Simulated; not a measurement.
A series of calculations on C2H6Si

## 1. Relaxation

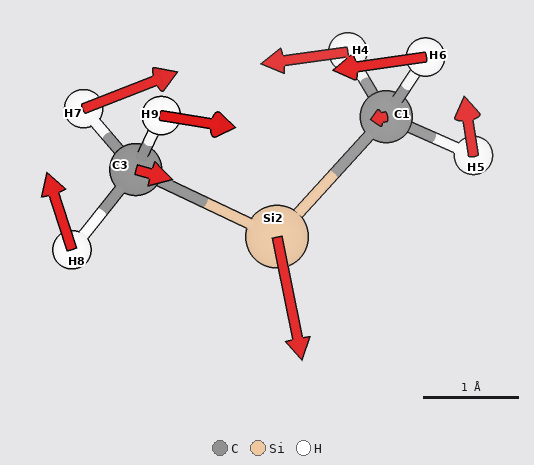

This is a relaxation of C2H6Si. The starting structure is drawn; red arrows show the displacements, 5 times their true length. The two geometries are superimposed by the best rigid fit.

Style: ball-and-stick. Shown at a tilt.

The run was meant to prepare an end point of a later path (hydrogen shift) calculation, from a guessed geometry; whether the relaxed structure still is that end point isn't judged here.

Level of theory: UKS B3LYP/def2-mTZVP.

Input
```yaml
crystal:
  periodic: [false, false, false]
  atoms:
    - { symbol: C, position_ang: [-0.5227, 1.11, -0.8256] }
    - { symbol: Si, position_ang: [0.7115, -0.1678, -0.7548] }
    - { symbol: C, position_ang: [0.5676, -1.1755, 0.7705] }
    - { symbol: H, position_ang: [-1.5047, 0.7392, -0.8171] }
    - { symbol: H, position_ang: [-0.4772, 1.7312, -1.7763] }
    - { symbol: H, position_ang: [-0.4834, 1.8639, 0.0036] }
    - { symbol: H, position_ang: [-0.344, -1.674, 0.8628] }
    - { symbol: H, position_ang: [1.4126, -1.9336, 0.8002] }
    - { symbol: H, position_ang: [0.7288, -0.5397, 1.7194] }
magnetization:
  spin_polarized: true
basis:
  gaussian: { orbitals: def2-mTZVP }
hamiltonian:
  xc: b3lyp
relax:
  f_tol: 0.02
  max_steps: 50
```

Run as
```bash
dft run input.yaml --threads 2 --pin off --max-ram 3072MiB --backend cpu --events-out ev --progress --plain --runs-dir out
```

### Describe the change and its energy.

The largest move after the best rigid fit is that of Si2, 0.27 Å. By element the largest moves are Si 0.27 Å, H 0.23 Å, C 0.08 Å. Among the contacts that change: C1–Si2 1.778 → 1.917 Å, Si2–C3 1.834 → 1.917 Å, C3–H9 1.154 → 1.098 Å, C3–H7 1.043 → 1.097 Å. Among the angles between lasting bonds that change: C1–Si2–C3 111.9° → 97.9°, Si2–C1–H6 115.4° → 111.0°, H4–C1–H5 103.7° → 107.8°. The energy falls by 57.5 kJ/mol in 4 geometry steps. Largest force component: 3.6 eV/Å at the start, 0.019 eV/Å at the end. The run took 8.7 s on 2 threads of INTEL(R) XEON(R) PLATINUM 8581C CPU @ 2.30GHz (Emerald Rapids) (shared host), peak memory 0.21 GiB.

## 2. Relaxation

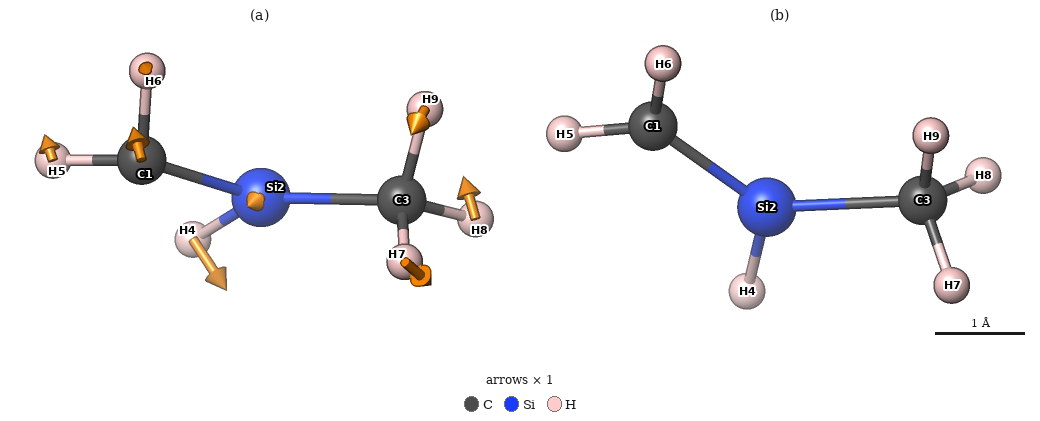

The structure of C$_{2}$H$_{6}$Si before (left) and after (right) a relaxation, at one scale. The orange arrows give the displacements, at their true length.

A ball-and-stick model, seen from a free direction.

The run was meant to prepare an end point of a later path (hydrogen shift) calculation, from a guessed geometry; whether the relaxed structure still is that end point isn't judged here.

Theory: UKS B3LYP/def2-mTZVP.

Input
```yaml
crystal:
  periodic: [false, false, false]
  atoms:
    - { symbol: C, position_ang: [-0.5227, 1.11, -0.8256] }
    - { symbol: Si, position_ang: [0.7115, -0.1678, -0.7548] }
    - { symbol: C, position_ang: [0.5676, -1.1755, 0.7705] }
    - { symbol: H, position_ang: [1.14487, -0.09515, -2.12612] }
    - { symbol: H, position_ang: [-0.4772, 1.7312, -1.7763] }
    - { symbol: H, position_ang: [-0.4834, 1.8639, 0.0036] }
    - { symbol: H, position_ang: [-0.344, -1.674, 0.8628] }
    - { symbol: H, position_ang: [1.4126, -1.9336, 0.8002] }
    - { symbol: H, position_ang: [0.7288, -0.5397, 1.7194] }
magnetization:
  spin_polarized: true
basis:
  gaussian: { orbitals: def2-mTZVP }
hamiltonian:
  xc: b3lyp
relax:
  f_tol: 0.02
  max_steps: 50
```

Run as
```bash
dft run input.yaml --threads 2 --pin off --max-ram 3072MiB --backend cpu --events-out ev --progress --plain --runs-dir out
```

Summarise the run.

Answer. The largest move after the best rigid fit is that of H4, 0.75 Å. By element the largest moves are H 0.75 Å, C 0.45 Å, Si 0.30 Å. Some distances before and after: C1–Si2 1.778 → 1.707 Å, C3–H9 1.154 → 1.091 Å, C1–H5 1.137 → 1.083 Å, C3–H7 1.043 → 1.093 Å. Among the angles between lasting bonds that change: C3–Si2–H4 147.5° → 114.6°, C1–Si2–H4 97.7° → 120.4°, C1–Si2–C3 111.9° → 125.0°. After 10 accepted moves (14 points after the start) the energy has fallen by 150.6 kJ/mol. The largest force component goes from 3.9 to 0.015 eV/Å. The line search rejected the trial steps at points 4, 9, 11, 13 of the run, counted from 0. The forces were under the threshold at step 8 (counted from 0), but the run went on from there.

## 3. Path

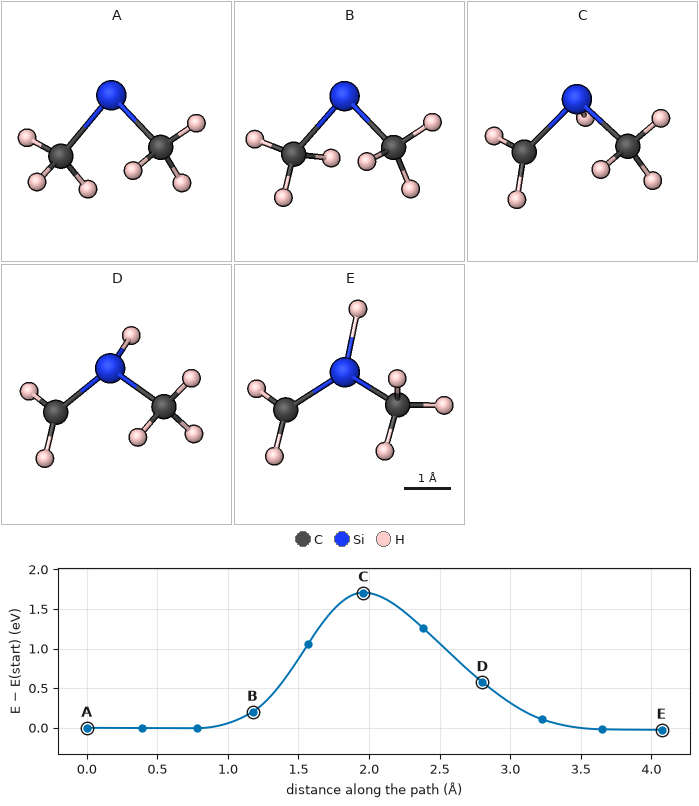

A search for the minimum-energy path of C2H6Si by the nudged elastic band. Images are numbered from 0 (start) to 10 (end). Frames A to E are images 0, 3, 5, 7, 10. A ball-and-stick model, seen from a free direction.

All numbers below come from UKS B3LYP/def2-mTZVP. Settings: 9 movable images; climbing image; force threshold 0.03 eV/Å; iteration limit 60; starting path through a guess of the saddle point.

Q: Read off the barrier and say what moves.

A: A hydrogen atom shifts from one atom to another. Breaking: C–H (1.10 → 2.77 Å). Forming: H–Si (2.53 → 1.48 Å). The energy climbs by 1.71 eV to image 5 and then falls by 1.73 eV, so the end point sits at −0.02 eV. The band converged in 11 iterations. The largest component of the band force went from 3.6 to 0.028 eV/Å. The climbing image converged on the top of the path. Its vibrational analysis gives one imaginary mode (1128i cm⁻¹), as a transition state must have.

The run took 2.5 min on 2 threads of INTEL(R) XEON(R) PLATINUM 8581C CPU @ 2.30GHz (Emerald Rapids) (shared host), peak memory 0.23 GiB.
